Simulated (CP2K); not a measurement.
# C2H2ClFHfO (SMILES C#[C][Hf]([OH])([F])[Cl]), step by step, part 2 of 2

CP2K 2026.2. The steps go on from the part before.

## 3. The harmonic vibrations at IPEA1-xTB (run 2)

File calc.inp:

```
&FORCE_EVAL
  METHOD Quickstep
  &DFT
    # Quickstep
    &QS
      METHOD XTB
      EPS_DEFAULT 1.0E-10
      &XTB
        GFN_TYPE TBLITE
        &TBLITE
          METHOD IPEA1
        &END TBLITE
        CHECK_ATOMIC_CHARGES F
      &END XTB
    &END QS
    &POISSON
      PERIODIC NONE
      POISSON_SOLVER ANALYTIC
    &END POISSON
    # SCF settings
    &SCF
      SCF_GUESS ATOMIC
      EPS_SCF 1.0E-08
      MAX_SCF 150
      ADDED_MOS 4
      &DIAGONALIZATION
        ALGORITHM STANDARD
      &END DIAGONALIZATION
      &MIXING
        METHOD DIRECT_P_MIXING
        ALPHA 0.4
      &END MIXING
    &END SCF
    # extra output
    &PRINT
      &MOMENTS
        PERIODIC F
        REFERENCE COM
        MAX_MOMENT 1
      &END MOMENTS
      &MULLIKEN OFF
      &END MULLIKEN
      &HIRSHFELD OFF
      &END HIRSHFELD
    &END PRINT
  &END DFT
  # structure
  &SUBSYS
    # vacuum box
    &CELL
      ABC 15 14.7 13
      PERIODIC NONE
    &END CELL
    &COORD
      C      9.157705     5.776773     5.416731
      C      8.522413     6.703786     5.881164
      Hf     7.341936     8.486243     6.609146
      O      5.665483     7.999028     7.212374
      F      7.105386     9.546750     5.142772
      Cl     8.617995     9.705494     8.052046
      H      9.719383     4.972316     5.017484
      H      4.735989     7.776717     7.369570
    &END COORD
    &TOPOLOGY
      &CENTER_COORDINATES
      &END CENTER_COORDINATES
    &END TOPOLOGY
  &END SUBSYS
&END FORCE_EVAL

&VIBRATIONAL_ANALYSIS
  DX 0.01
  INTENSITIES T
  NPROC_REP 1
  &PRINT
    &PROGRAM_RUN_INFO ON
    &END PROGRAM_RUN_INFO
  &END PRINT
&END VIBRATIONAL_ANALYSIS

&GLOBAL
  PROJECT calc
  RUN_TYPE VIBRATIONAL_ANALYSIS
  PRINT_LEVEL LOW
&END GLOBAL
```

Run with:

```bash
OMP_NUM_THREADS=1 cp2k.psmp -i calc.inp -o calc.out
```

Output, cut to the lines that bear on the results:

```text
CP2K| version string:                                       CP2K version 2026.2
[...]
 GLOBAL| Method name                                                        CP2K
[...]
 GLOBAL| Run type                                           VIBRATIONAL_ANALYSIS
[...]
                             - Atoms:                                          8
[...]
                             - Spherical basis functions:                     42
[...]
  Dipole moment [Debye]
    X=   -0.00060954 Y=    0.00037562 Z=    0.01463015     Total=     0.01464766
 VIB|
[...]
 VIB|Frequency (cm^-1)  5.7276033505E+01    7.0635317631E+01    1.0009191659E+02
 VIB|IR int (KM/Mole)   1.3217464686E+00    2.8057435351E+00    9.4475354925E-01
[...]
 VIB|Frequency (cm^-1)  6.7754614414E+02    7.9848314052E+02    7.9991761570E+02
 VIB|IR int (KM/Mole)   4.5331624265E+01    3.6279521793E+00    5.0997143646E+00
[...]
 VIB|Frequency (cm^-1)  2.3136212662E+03    3.8612961319E+03    4.0204096435E+03
 VIB|IR int (KM/Mole)   5.8057976811E+01    5.4311625623E+00    9.0101178755E+01
[...]
```

Run time: 1.9 s. Hardware: 1 thread of Intel Xeon 6975P-C (Granite Rapids), shared host; peak memory 0.2 GiB.

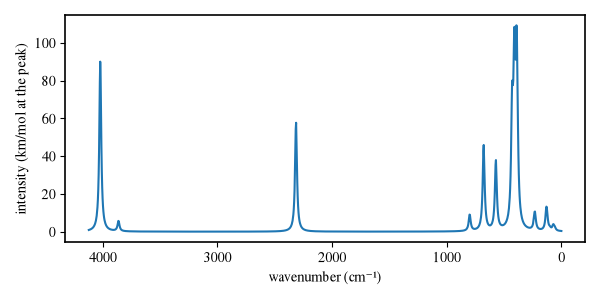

Harmonic infrared spectrum, unscaled, lines broadened by 10 cm⁻¹.

## 4. Results

This closing draws on all 2 parts.

| quantity | value |
| --- | --- |
| run 1, IPEA1-xTB: total energy at the end | -21.62993 Eh |
| run 1, IPEA1-xTB: dipole moment (from atomic charges alone) | 3.26 D |
| run 2, IPEA1-xTB: lowest harmonic wavenumber | 57 cm⁻¹ |
| run 2, IPEA1-xTB: highest harmonic wavenumber | 4020 cm⁻¹ |
| run 2, IPEA1-xTB: zero-point energy | 93.3 kJ/mol |

In words: The dipole (run 1, IPEA1-xTB) comes from point charges on the atoms alone, without atomic dipoles, so it is partial. The optimisation (run 1, IPEA1-xTB) took 32 steps and changed the energy by -0.270 eV. All 18 modes (run 2, IPEA1-xTB) are real, so the shape is a minimum at this level.
